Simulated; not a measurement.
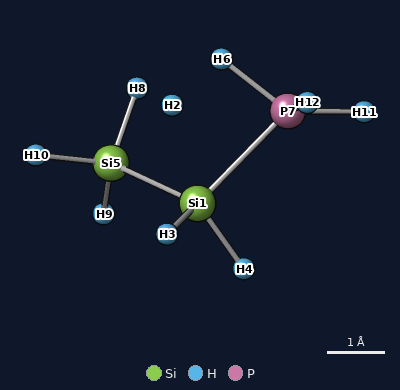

Si2PH9, before the relaxation. The picture is a ball-and-stick view, seen at a tilt.

Level of theory: RKS PBE-D4/cc-pVDZ.

Input file:
```yaml
crystal:
  periodic: [false, false, false]
  atoms:
    - {symbol: Si, position_ang: [-0.412100, -0.319999, -0.891302]}
    - {symbol: H, position_ang: [1.348223, 0.095553, -0.328703]}
    - {symbol: H, position_ang: [0.148017, -0.898624, -2.145533]}
    - {symbol: H, position_ang: [-1.866192, -0.143739, -1.253215]}
    - {symbol: Si, position_ang: [-0.170923, -1.562747, 1.060282]}
    - {symbol: H, position_ang: [1.249845, 1.170892, 0.438783]}
    - {symbol: P, position_ang: [0.033185, 1.811933, -0.164028]}
    - {symbol: H, position_ang: [0.313187, -0.627708, 2.114890]}
    - {symbol: H, position_ang: [-1.426337, -2.202510, 1.546594]}
    - {symbol: H, position_ang: [0.845810, -2.624474, 0.842167]}
    - {symbol: H, position_ang: [-0.829032, 2.962675, 0.025226]}
    - {symbol: H, position_ang: [0.766218, 2.338747, -1.245162]}
basis:
  gaussian: {orbitals: cc-pVDZ}
hamiltonian: {xc: pbe, dispersion: d4}
relax: {f_tol: 0.03, max_steps: 60, escape_saddle: false}
```

Command:
```bash
dft run in.yaml --threads 4 --pin off --events-out ev --progress --plain --max-ram 9574MiB
```

**What does the optimiser find from here?**

Over 22 accepted moves (24 points after the start) the energy falls by 2.263 eV. The largest force component goes from 0.51 to 0.026 eV/Å. The line search rejected the trial steps at points 15, 19 of the run, counted from 0. The forces were under the threshold at step 21 (counted from 0), but the run went on from there. The largest move after the best rigid fit is that of H2, 1.67 Å. By element the largest moves are H 1.67 Å, P 0.40 Å, Si 0.33 Å. Among the contacts that change: Si1–H2 1.894 → 3.653 Å, H6–P7 1.502 → 3.196 Å, H2–H6 1.325 → 0.771 Å, Si1–Si5 2.326 → 2.367 Å. New bonds form: H2–H6 (1.32 → 0.77 Å). Bonds break: H6–P7 (1.50 → 3.20 Å). Bond angles that change, for instance: Si1–P7–H11 131.5° → 93.0°, H3–Si1–P7 123.6° → 107.4°, H4–Si1–P7 98.9° → 112.6°.

Step by step:

```
step  E − E(0), eV  largest force component, eV/Å      note
   0        0.0000                         0.5097          
   1       -0.0750                         0.6372          
   2       -0.2125                         1.3080          
   3       -0.4663                         1.8048          
   4       -0.9011                         2.2515          
   5       -1.2651                         1.6333          
   6       -1.7629                         0.7975          
   7       -1.9594                         0.6160          
   8       -2.0748                         0.8549          
   9       -2.1374                         0.2194          
  10       -2.1751                         0.0932          
  11       -2.1760                         0.2113          
  12       -2.1959                         0.1613          
  13       -2.2162                         0.0972          
  14       -2.2260                         0.2548          
  15       -2.2155                         0.7592  rejected
  16       -2.2381                         0.1216          
  17       -2.2459                         0.1257          
  18       -2.2487                         0.2397          
  19       -2.2470                         0.4917  rejected
  20       -2.2595                         0.0456          
  21       -2.2623                         0.0133          
  22       -2.2624                         0.2140          
  23       -2.2634                         0.0520          
  24       -2.2635                         0.0256
```

Final geometry:

```xyz
12

Si   -0.6153   -0.0549   -0.9108
H     2.8277   -0.4082    0.2583
H     0.3091   -0.5689   -1.9902
H    -2.0335   -0.1485   -1.4287
Si   -0.3683   -1.3484    1.0556
H     2.5807    0.3214    0.2253
P     0.0119    2.1034   -0.4403
H     0.0468   -0.4626    2.2068
H    -1.6769   -2.0122    1.4159
H     0.6806   -2.4188    0.8753
H    -1.1638    2.3488    0.3657
H    -0.5992    2.6490   -1.6329
```

The end point in the same view:

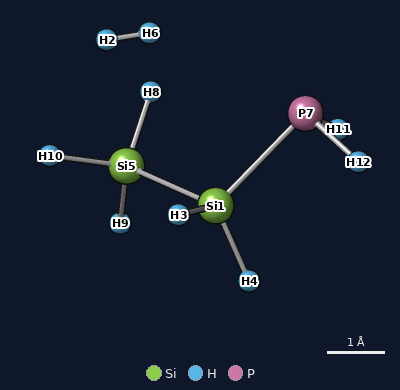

The PBE-D4/cc-pVDZ relaxation behind this (12 atoms in its input) took 31 s on 4 threads of Intel Xeon Platinum 8259CL. The host was shared, so the time is rough. The program was a development build.
